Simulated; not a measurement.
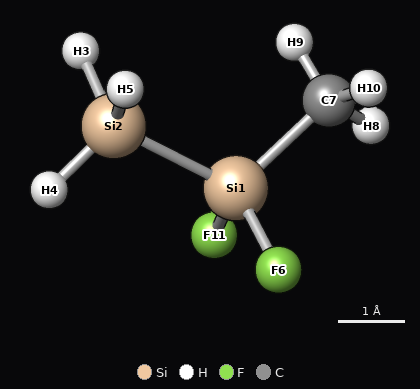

Figure 1. The structure as given in the input (ball-and-stick view, seen at a tilt; atoms are numbered from 1 in the order of the input). Bond lengths as drawn: C–H 1.09 Å, C–Si 1.98 Å, F–Si 1.65 to 1.69 Å, H–Si 1.38 to 1.47 Å and Si–Si 2.26 Å.

**Molecular dynamics of CH6F2Si2 (part 1 of 2)**

The run: molecular dynamics of CH6F2Si2. Method and program: RKS CAM-B3LYP-D4/STO-3G.

It belongs to a series of runs on one base structure; here: dynamics from the last frame of an earlier run. Figures and captions count atoms from 1; the log counts them from 0 in places.

## The input
```yaml
crystal:
  periodic: [false, false, false]
  atoms:
    - { symbol: Si, position_ang: [0.1196, 0.08517, 0.043984] }
    - { symbol: Si, position_ang: [-0.026985, -0.035, 2.299171] }
    - { symbol: H, position_ang: [-1.404335, -0.058396, 2.798872] }
    - { symbol: H, position_ang: [0.629644, -1.176547, 2.713169] }
    - { symbol: H, position_ang: [0.541625, 1.08821, 3.003477] }
    - { symbol: F, position_ang: [1.649064, 0.194317, -0.562372] }
    - { symbol: C, position_ang: [-0.971038, 1.557363, -0.700063] }
    - { symbol: H, position_ang: [-1.236131, 1.30867, -1.729009] }
    - { symbol: H, position_ang: [-1.886467, 1.57134, -0.105779] }
    - { symbol: H, position_ang: [-0.422611, 2.500981, -0.683789] }
    - { symbol: F, position_ang: [-0.480444, -1.317338, -0.684695] }
basis:
  gaussian: { orbitals: STO-3G }
hamiltonian:
  xc: cam_b3lyp
  dispersion: d4
md:
  timestep: 1.0
  n_steps: 100
  ensemble: nvt_langevin
  temperature: 300.0
  initial_velocities: maxwell_boltzmann
  seed: 425492
  friction: 0.001
```

Run on 1 thread of Arm Neoverse V2, 24 GiB of memory available, shared host.

Command:
```bash
dft run input.yaml --threads 1 --pin off --max-ram 2048MiB --backend cpu --events-out ev --progress --plain --runs-dir out
```

## What the program printed
```
Engine: dft, aarch64-unknown-linux-gnu
Functional definition: CAM-B3LYP
  parameter alpha = 0.19
  parameter beta = 0.46
  parameter omega = 0.33/bohr
  parameter ac = 0.81
  exchange = (1 - alpha - beta)*b88_x + beta*b88_x_sr(omega) + alpha*exact_x + beta*exact_x_lr(omega)
  correlation = (1 - ac)*vwn5_c + ac*lyp_c
535 factors; integrals over basis functions are off by at most 1.3e-5 eV
219 factors; integrals over basis functions are off by at most 6.0e-7 eV
mean field evaluation 1: about -22043.6113 eV, gradient 2.8e1 eV
mean field evaluation 2: about -22045.1182 eV, gradient 2.4e1 eV
mean field evaluation 4: about -22046.9809 eV, gradient 6.8e-1 eV
mean field evaluation 8: about -22046.9418 eV, gradient 2.7e-3 eV
mean field -22046.94179244 eV, -810.2101669185 hartree, gradient 5.1e-5 eV, S^2 0.000000; 0 other end points of the search recorded, 0 dependent functions left out
the calculation of the forces begins
reference -22046.94188272 eV, -810.2101702360 hartree; 29, 29 occupied and 10, 10 virtual orbitals, 535 factors
md step     0: t =     0.00 fs  T =   272.7 K  F+E_penalty+E_count = -22047.14503698 eV  E_kin = 0.387780 eV  (21 SCF iters)
these checks for a lower state are left out or cut short: starts, cluster_reference, orbital_swaps, neighbouring_geometries, increment
535 factors; integrals over basis functions are off by at most 1.3e-5 eV
219 factors; integrals over basis functions are off by at most 5.9e-7 eV
mean field evaluation 16: about -22046.9921 eV, gradient 1.1e-1 eV
mean field -22046.99216641 eV, -810.2120181274 hartree, gradient 7.8e-6 eV, S^2 0.000000; 0 other end points of the search recorded, 0 dependent functions left out
the calculation of the forces begins
reference -22046.99225668 eV, -810.2120214448 hartree; 29, 29 occupied and 10, 10 virtual orbitals, 535 factors
md step     1: t =     1.00 fs  T =   312.6 K  F+E_penalty+E_count = -22047.19554023 eV  E_kin = 0.444496 eV  (26 SCF iters, 3 dispersion substeps)
[... from here on the SCF iterations and repeated set-up lines of each step are left out, up to the last step ...]
md step     2: t =     2.00 fs  T =   348.9 K  F+E_penalty+E_count = -22047.24776239 eV  E_kin = 0.496151 eV  (26 SCF iters, 3 dispersion substeps)
md step     3: t =     3.00 fs  T =   354.4 K  F+E_penalty+E_count = -22047.27165711 eV  E_kin = 0.503841 eV  (25 SCF iters, 3 dispersion substeps)
md step     4: t =     4.00 fs  T =   350.3 K  F+E_penalty+E_count = -22047.25919510 eV  E_kin = 0.498132 eV  (25 SCF iters, 3 dispersion substeps)
md step     5: t =     5.00 fs  T =   323.4 K  F+E_penalty+E_count = -22047.22625178 eV  E_kin = 0.459876 eV  (25 SCF iters, 3 dispersion substeps)
md step     6: t =     6.00 fs  T =   305.2 K  F+E_penalty+E_count = -22047.19649605 eV  E_kin = 0.433901 eV  (25 SCF iters, 3 dispersion substeps)
md step     7: t =     7.00 fs  T =   299.5 K  F+E_penalty+E_count = -22047.18238051 eV  E_kin = 0.425819 eV  (25 SCF iters, 3 dispersion substeps)
md step     8: t =     8.00 fs  T =   295.1 K  F+E_penalty+E_count = -22047.17792366 eV  E_kin = 0.419649 eV  (26 SCF iters, 3 dispersion substeps)
md step     9: t =     9.00 fs  T =   281.8 K  F+E_penalty+E_count = -22047.16419732 eV  E_kin = 0.400712 eV  (26 SCF iters, 3 dispersion substeps)
md step    10: t =    10.00 fs  T =   258.5 K  F+E_penalty+E_count = -22047.12698854 eV  E_kin = 0.367541 eV  (26 SCF iters, 3 dispersion substeps)
md step    11: t =    11.00 fs  T =   221.3 K  F+E_penalty+E_count = -22047.07462100 eV  E_kin = 0.314590 eV  (26 SCF iters, 3 dispersion substeps)
md step    12: t =    12.00 fs  T =   193.7 K  F+E_penalty+E_count = -22047.03872106 eV  E_kin = 0.275406 eV  (26 SCF iters, 3 dispersion substeps)
md step    13: t =    13.00 fs  T =   195.4 K  F+E_penalty+E_count = -22047.04383532 eV  E_kin = 0.277823 eV  (26 SCF iters, 3 dispersion substeps)
md step    14: t =    14.00 fs  T =   219.5 K  F+E_penalty+E_count = -22047.07721697 eV  E_kin = 0.312159 eV  (25 SCF iters, 3 dispersion substeps)
md step    15: t =    15.00 fs  T =   238.7 K  F+E_penalty+E_count = -22047.10514658 eV  E_kin = 0.339384 eV  (24 SCF iters, 3 dispersion substeps)
md step    16: t =    16.00 fs  T =   251.2 K  F+E_penalty+E_count = -22047.11525274 eV  E_kin = 0.357242 eV  (22 SCF iters, 3 dispersion substeps)
md step    17: t =    17.00 fs  T =   257.3 K  F+E_penalty+E_count = -22047.12267133 eV  E_kin = 0.365872 eV  (24 SCF iters, 3 dispersion substeps)
md step    18: t =    18.00 fs  T =   282.5 K  F+E_penalty+E_count = -22047.14561071 eV  E_kin = 0.401687 eV  (24 SCF iters, 3 dispersion substeps)
md step    19: t =    19.00 fs  T =   310.8 K  F+E_penalty+E_count = -22047.18788085 eV  E_kin = 0.441983 eV  (24 SCF iters, 3 dispersion substeps)
md step    20: t =    20.00 fs  T =   346.5 K  F+E_penalty+E_count = -22047.23766784 eV  E_kin = 0.492646 eV  (24 SCF iters, 3 dispersion substeps)
md step    21: t =    21.00 fs  T =   376.7 K  F+E_penalty+E_count = -22047.27004663 eV  E_kin = 0.535627 eV  (23 SCF iters, 3 dispersion substeps)
md step    22: t =    22.00 fs  T =   365.5 K  F+E_penalty+E_count = -22047.25881153 eV  E_kin = 0.519655 eV  (24 SCF iters, 3 dispersion substeps)
md step    23: t =    23.00 fs  T =   330.9 K  F+E_penalty+E_count = -22047.20713273 eV  E_kin = 0.470497 eV  (24 SCF iters, 3 dispersion substeps)
md step    24: t =    24.00 fs  T =   296.5 K  F+E_penalty+E_count = -22047.15902448 eV  E_kin = 0.421590 eV  (24 SCF iters, 3 dispersion substeps)
md step    25: t =    25.00 fs  T =   291.6 K  F+E_penalty+E_count = -22047.15909816 eV  E_kin = 0.414651 eV  (26 SCF iters, 3 dispersion substeps)
md step    26: t =    26.00 fs  T =   305.5 K  F+E_penalty+E_count = -22047.19472974 eV  E_kin = 0.434359 eV  (25 SCF iters, 3 dispersion substeps)
md step    27: t =    27.00 fs  T =   312.4 K  F+E_penalty+E_count = -22047.21552101 eV  E_kin = 0.444182 eV  (25 SCF iters, 3 dispersion substeps)
md step    28: t =    28.00 fs  T =   297.0 K  F+E_penalty+E_count = -22047.19281389 eV  E_kin = 0.422228 eV  (25 SCF iters, 3 dispersion substeps)
md step    29: t =    29.00 fs  T =   273.1 K  F+E_penalty+E_count = -22047.14713883 eV  E_kin = 0.388241 eV  (26 SCF iters, 3 dispersion substeps)
md step    30: t =    30.00 fs  T =   248.0 K  F+E_penalty+E_count = -22047.11274072 eV  E_kin = 0.352661 eV  (26 SCF iters, 3 dispersion substeps)
md step    31: t =    31.00 fs  T =   235.2 K  F+E_penalty+E_count = -22047.10567138 eV  E_kin = 0.334405 eV  (26 SCF iters, 3 dispersion substeps)
md step    32: t =    32.00 fs  T =   245.5 K  F+E_penalty+E_count = -22047.12119000 eV  E_kin = 0.349081 eV  (26 SCF iters, 3 dispersion substeps)
md step    33: t =    33.00 fs  T =   256.0 K  F+E_penalty+E_count = -22047.14117003 eV  E_kin = 0.363992 eV  (26 SCF iters, 3 dispersion substeps)
md step    34: t =    34.00 fs  T =   258.8 K  F+E_penalty+E_count = -22047.14530068 eV  E_kin = 0.367920 eV  (22 SCF iters, 3 dispersion substeps)
md step    35: t =    35.00 fs  T =   252.0 K  F+E_penalty+E_count = -22047.12954524 eV  E_kin = 0.358254 eV  (25 SCF iters, 3 dispersion substeps)
md step    36: t =    36.00 fs  T =   243.8 K  F+E_penalty+E_count = -22047.12024206 eV  E_kin = 0.346584 eV  (25 SCF iters, 3 dispersion substeps)
md step    37: t =    37.00 fs  T =   267.0 K  F+E_penalty+E_count = -22047.14906565 eV  E_kin = 0.379568 eV  (25 SCF iters, 3 dispersion substeps)
md step    38: t =    38.00 fs  T =   299.8 K  F+E_penalty+E_count = -22047.20042772 eV  E_kin = 0.426226 eV  (25 SCF iters, 3 dispersion substeps)
md step    39: t =    39.00 fs  T =   314.8 K  F+E_penalty+E_count = -22047.22747415 eV  E_kin = 0.447619 eV  (25 SCF iters, 3 dispersion substeps)
md step    40: t =    40.00 fs  T =   295.2 K  F+E_penalty+E_count = -22047.19991014 eV  E_kin = 0.419664 eV  (25 SCF iters, 3 dispersion substeps)
md step    41: t =    41.00 fs  T =   249.8 K  F+E_penalty+E_count = -22047.13413215 eV  E_kin = 0.355182 eV  (25 SCF iters, 3 dispersion substeps)
md step    42: t =    42.00 fs  T =   203.6 K  F+E_penalty+E_count = -22047.07355000 eV  E_kin = 0.289511 eV  (25 SCF iters, 3 dispersion substeps)
md step    43: t =    43.00 fs  T =   195.7 K  F+E_penalty+E_count = -22047.05527013 eV  E_kin = 0.278218 eV  (26 SCF iters, 3 dispersion substeps)
md step    44: t =    44.00 fs  T =   213.7 K  F+E_penalty+E_count = -22047.08368388 eV  E_kin = 0.303830 eV  (26 SCF iters, 3 dispersion substeps)
md step    45: t =    45.00 fs  T =   243.3 K  F+E_penalty+E_count = -22047.12825284 eV  E_kin = 0.345909 eV  (26 SCF iters, 3 dispersion substeps)
md step    46: t =    46.00 fs  T =   257.6 K  F+E_penalty+E_count = -22047.14678978 eV  E_kin = 0.366314 eV  (26 SCF iters, 3 dispersion substeps)
md step    47: t =    47.00 fs  T =   243.4 K  F+E_penalty+E_count = -22047.13070946 eV  E_kin = 0.346137 eV  (26 SCF iters, 3 dispersion substeps)
md step    48: t =    48.00 fs  T =   240.0 K  F+E_penalty+E_count = -22047.12166323 eV  E_kin = 0.341264 eV  (26 SCF iters, 3 dispersion substeps)
md step    49: t =    49.00 fs  T =   255.1 K  F+E_penalty+E_count = -22047.15712368 eV  E_kin = 0.362686 eV  (26 SCF iters, 3 dispersion substeps)
md step    50: t =    50.00 fs  T =   282.9 K  F+E_penalty+E_count = -22047.21360765 eV  E_kin = 0.402173 eV  (26 SCF iters, 3 dispersion substeps)
md step    51: t =    51.00 fs  T =   294.8 K  F+E_penalty+E_count = -22047.23645703 eV  E_kin = 0.419229 eV  (25 SCF iters, 3 dispersion substeps)
md step    52: t =    52.00 fs  T =   274.7 K  F+E_penalty+E_count = -22047.20799496 eV  E_kin = 0.390646 eV  (22 SCF iters, 3 dispersion substeps)
md step    53: t =    53.00 fs  T =   240.8 K  F+E_penalty+E_count = -22047.16256576 eV  E_kin = 0.342382 eV  (25 SCF iters, 3 dispersion substeps)
md step    54: t =    54.00 fs  T =   218.4 K  F+E_penalty+E_count = -22047.13861995 eV  E_kin = 0.310534 eV  (25 SCF iters, 3 dispersion substeps)
md step    55: t =    55.00 fs  T =   218.6 K  F+E_penalty+E_count = -22047.14553341 eV  E_kin = 0.310863 eV  (25 SCF iters, 3 dispersion substeps)
md step    56: t =    56.00 fs  T =   237.5 K  F+E_penalty+E_count = -22047.17317881 eV  E_kin = 0.337628 eV  (25 SCF iters, 3 dispersion substeps)
md step    57: t =    57.00 fs  T =   254.7 K  F+E_penalty+E_count = -22047.20207047 eV  E_kin = 0.362193 eV  (25 SCF iters, 3 dispersion substeps)
md step    58: t =    58.00 fs  T =   261.1 K  F+E_penalty+E_count = -22047.21209873 eV  E_kin = 0.371187 eV  (25 SCF iters, 3 dispersion substeps)
md step    59: t =    59.00 fs  T =   238.8 K  F+E_penalty+E_count = -22047.18403692 eV  E_kin = 0.339534 eV  (25 SCF iters, 3 dispersion substeps)
md step    60: t =    60.00 fs  T =   200.2 K  F+E_penalty+E_count = -22047.12699068 eV  E_kin = 0.284699 eV  (25 SCF iters, 3 dispersion substeps)
md step    61: t =    61.00 fs  T =   174.1 K  F+E_penalty+E_count = -22047.09091902 eV  E_kin = 0.247526 eV  (25 SCF iters, 3 dispersion substeps)
md step    62: t =    62.00 fs  T =   180.8 K  F+E_penalty+E_count = -22047.10395880 eV  E_kin = 0.257139 eV  (25 SCF iters, 3 dispersion substeps)
md step    63: t =    63.00 fs  T =   195.9 K  F+E_penalty+E_count = -22047.13228021 eV  E_kin = 0.278552 eV  (25 SCF iters, 3 dispersion substeps)
md step    64: t =    64.00 fs  T =   194.6 K  F+E_penalty+E_count = -22047.13215387 eV  E_kin = 0.276699 eV  (26 SCF iters, 3 dispersion substeps)
md step    65: t =    65.00 fs  T =   168.9 K  F+E_penalty+E_count = -22047.10350649 eV  E_kin = 0.240154 eV  (26 SCF iters, 3 dispersion substeps)
md step    66: t =    66.00 fs  T =   151.0 K  F+E_penalty+E_count = -22047.08760128 eV  E_kin = 0.214633 eV  (26 SCF iters, 3 dispersion substeps)
md step    67: t =    67.00 fs  T =   174.2 K  F+E_penalty+E_count = -22047.11810748 eV  E_kin = 0.247689 eV  (26 SCF iters, 3 dispersion substeps)
md step    68: t =    68.00 fs  T =   217.2 K  F+E_penalty+E_count = -22047.18519037 eV  E_kin = 0.308773 eV  (26 SCF iters, 3 dispersion substeps)
md step    69: t =    69.00 fs  T =   260.0 K  F+E_penalty+E_count = -22047.24830678 eV  E_kin = 0.369727 eV  (25 SCF iters, 3 dispersion substeps)
md step    70: t =    70.00 fs  T =   272.8 K  F+E_penalty+E_count = -22047.26775386 eV  E_kin = 0.387945 eV  (22 SCF iters, 3 dispersion substeps)
md step    71: t =    71.00 fs  T =   250.4 K  F+E_penalty+E_count = -22047.23850261 eV  E_kin = 0.356028 eV  (25 SCF iters, 3 dispersion substeps)
md step    72: t =    72.00 fs  T =   225.6 K  F+E_penalty+E_count = -22047.19622787 eV  E_kin = 0.320830 eV  (25 SCF iters, 3 dispersion substeps)
md step    73: t =    73.00 fs  T =   222.9 K  F+E_penalty+E_count = -22047.18708745 eV  E_kin = 0.316978 eV  (25 SCF iters, 3 dispersion substeps)
md step    74: t =    74.00 fs  T =   241.0 K  F+E_penalty+E_count = -22047.21294275 eV  E_kin = 0.342648 eV  (25 SCF iters, 3 dispersion substeps)
md step    75: t =    75.00 fs  T =   249.0 K  F+E_penalty+E_count = -22047.22815793 eV  E_kin = 0.354055 eV  (25 SCF iters, 3 dispersion substeps)
md step    76: t =    76.00 fs  T =   242.5 K  F+E_penalty+E_count = -22047.21518557 eV  E_kin = 0.344772 eV  (25 SCF iters, 3 dispersion substeps)
md step    77: t =    77.00 fs  T =   230.8 K  F+E_penalty+E_count = -22047.19065026 eV  E_kin = 0.328128 eV  (25 SCF iters, 3 dispersion substeps)
md step    78: t =    78.00 fs  T =   220.4 K  F+E_penalty+E_count = -22047.17012064 eV  E_kin = 0.313399 eV  (25 SCF iters, 3 dispersion substeps)
md step    79: t =    79.00 fs  T =   211.6 K  F+E_penalty+E_count = -22047.15898290 eV  E_kin = 0.300803 eV  (25 SCF iters, 3 dispersion substeps)
md step    80: t =    80.00 fs  T =   221.2 K  F+E_penalty+E_count = -22047.16221042 eV  E_kin = 0.314476 eV  (25 SCF iters, 3 dispersion substeps)
md step    81: t =    81.00 fs  T =   227.3 K  F+E_penalty+E_count = -22047.17754963 eV  E_kin = 0.323120 eV  (26 SCF iters, 3 dispersion substeps)
md step    82: t =    82.00 fs  T =   234.8 K  F+E_penalty+E_count = -22047.18601866 eV  E_kin = 0.333910 eV  (26 SCF iters, 3 dispersion substeps)
md step    83: t =    83.00 fs  T =   212.8 K  F+E_penalty+E_count = -22047.15987022 eV  E_kin = 0.302570 eV  (26 SCF iters, 3 dispersion substeps)
md step    84: t =    84.00 fs  T =   172.3 K  F+E_penalty+E_count = -22047.09834736 eV  E_kin = 0.245033 eV  (26 SCF iters, 3 dispersion substeps)
md step    85: t =    85.00 fs  T =   143.5 K  F+E_penalty+E_count = -22047.05405382 eV  E_kin = 0.204010 eV  (26 SCF iters, 3 dispersion substeps)
md step    86: t =    86.00 fs  T =   156.0 K  F+E_penalty+E_count = -22047.07692355 eV  E_kin = 0.221848 eV  (26 SCF iters, 3 dispersion substeps)
md step    87: t =    87.00 fs  T =   203.3 K  F+E_penalty+E_count = -22047.14102682 eV  E_kin = 0.289109 eV  (26 SCF iters, 3 dispersion substeps)
md step    88: t =    88.00 fs  T =   225.3 K  F+E_penalty+E_count = -22047.17599931 eV  E_kin = 0.320323 eV  (22 SCF iters, 3 dispersion substeps)
md step    89: t =    89.00 fs  T =   217.6 K  F+E_penalty+E_count = -22047.16426689 eV  E_kin = 0.309377 eV  (26 SCF iters, 3 dispersion substeps)
md step    90: t =    90.00 fs  T =   209.2 K  F+E_penalty+E_count = -22047.14436369 eV  E_kin = 0.297389 eV  (26 SCF iters, 3 dispersion substeps)
md step    91: t =    91.00 fs  T =   214.7 K  F+E_penalty+E_count = -22047.15596456 eV  E_kin = 0.305249 eV  (26 SCF iters, 3 dispersion substeps)
md step    92: t =    92.00 fs  T =   245.7 K  F+E_penalty+E_count = -22047.20419721 eV  E_kin = 0.349374 eV  (26 SCF iters, 3 dispersion substeps)
md step    93: t =    93.00 fs  T =   278.7 K  F+E_penalty+E_count = -22047.25711746 eV  E_kin = 0.396301 eV  (25 SCF iters, 3 dispersion substeps)
md step    94: t =    94.00 fs  T =   289.0 K  F+E_penalty+E_count = -22047.27797948 eV  E_kin = 0.410850 eV  (25 SCF iters, 3 dispersion substeps)
md step    95: t =    95.00 fs  T =   282.8 K  F+E_penalty+E_count = -22047.25657992 eV  E_kin = 0.402091 eV  (24 SCF iters, 3 dispersion substeps)
md step    96: t =    96.00 fs  T =   251.5 K  F+E_penalty+E_count = -22047.20933623 eV  E_kin = 0.357593 eV  (25 SCF iters, 3 dispersion substeps)
md step    97: t =    97.00 fs  T =   221.9 K  F+E_penalty+E_count = -22047.16999932 eV  E_kin = 0.315551 eV  (25 SCF iters, 3 dispersion substeps)
md step    98: t =    98.00 fs  T =   225.6 K  F+E_penalty+E_count = -22047.16591818 eV  E_kin = 0.320840 eV  (25 SCF iters, 3 dispersion substeps)
md step    99: t =    99.00 fs  T =   238.8 K  F+E_penalty+E_count = -22047.17631479 eV  E_kin = 0.339559 eV  (25 SCF iters, 3 dispersion substeps)
these checks for a lower state are left out or cut short: starts, cluster_reference, orbital_swaps, neighbouring_geometries, increment
538 factors; integrals over basis functions are off by at most 2.6e-5 eV
219 factors; integrals over basis functions are off by at most 6.9e-7 eV
mean field -22046.95736906 eV, -810.2107393484 hartree, gradient 2.6e-5 eV, S^2 0.000000; 0 other end points of the search recorded, 0 dependent functions left out
the calculation of the forces begins
reference -22046.95745988 eV, -810.2107426862 hartree; 29, 29 occupied and 10, 10 virtual orbitals, 538 factors
538 factors; integrals over basis functions are off by at most 2.6e-5 eV
219 factors; integrals over basis functions are off by at most 6.9e-7 eV
mean field -22046.95736906 eV, -810.2107393484 hartree, gradient 2.6e-5 eV, S^2 0.000000; 1 other end points of the search recorded, 0 dependent functions left out
the calculation of the forces begins
reference -22046.95745988 eV, -810.2107426862 hartree; 29, 29 occupied and 10, 10 virtual orbitals, 538 factors
md step   100: t =   100.00 fs  T =   232.1 K  F+E_penalty+E_count = -22047.16262844 eV  E_kin = 0.330016 eV  (22 SCF iters, 3 dispersion substeps)
```

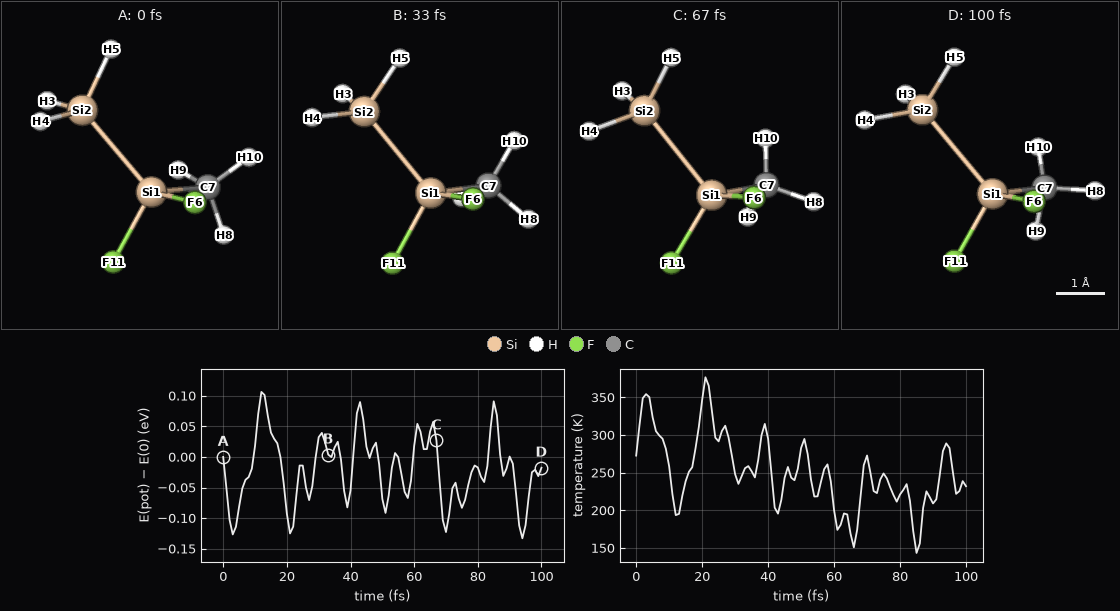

Figure 2. Frames of the molecular dynamics (ball-and-stick, seen at a tilt) above the curves, on which the letters mark them. The trajectory kept here has 101 frames over 100 fs. The temperature starts at 273 K, ranges from 143 to 377 K and averages 226 K over the second half. The potential energy ends 0.018 eV below its first value. After an unweighted best fit of the last frame on the first, the root-mean-square displacement is 0.73 Å, and H10 has moved furthest (1.38 Å).

Cost: the CAM-B3LYP-D4/STO-3G dynamics run behind this (11 atoms in its input) took 3.8 min on one thread of Arm Neoverse V2. The machine was shared, and the program was a development build.
